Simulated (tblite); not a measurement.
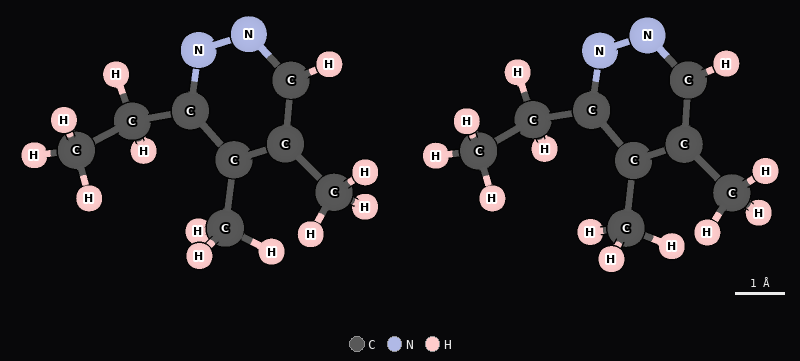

Two geometries of C8H12N2, drawn at one scale. One is the start of a relaxation, the other its converged end. A ball-and-stick model, seen at a tilt.

These are results of tblite, GFN2-xTB geometry optimisation, gas phase, not measurements. 

Question: Which one is relaxed?

Answer: The right one is the relaxed one. Over 68 geometry steps the energy falls by 20.8 kJ/mol. The largest move after the best rigid fit is that of an H atom, 0.27 Å. Largest moves by element: H 0.27 Å, N 0.07 Å, C 0.06 Å. Some distances before and after: N–N 1.365 → 1.297 Å, C–N 1.344 → 1.316 Å, C–H 1.108 → 1.088 Å, C–C 1.407 → 1.394 Å. Bond angles that change, for instance: H–C–H 105.5° → 108.7°, H–C–H 109.9° → 107.7°, H–C–H 106.3° → 108.5°. Cost: 0.82 s on 1 thread of Arm Neoverse N1, on a shared host.
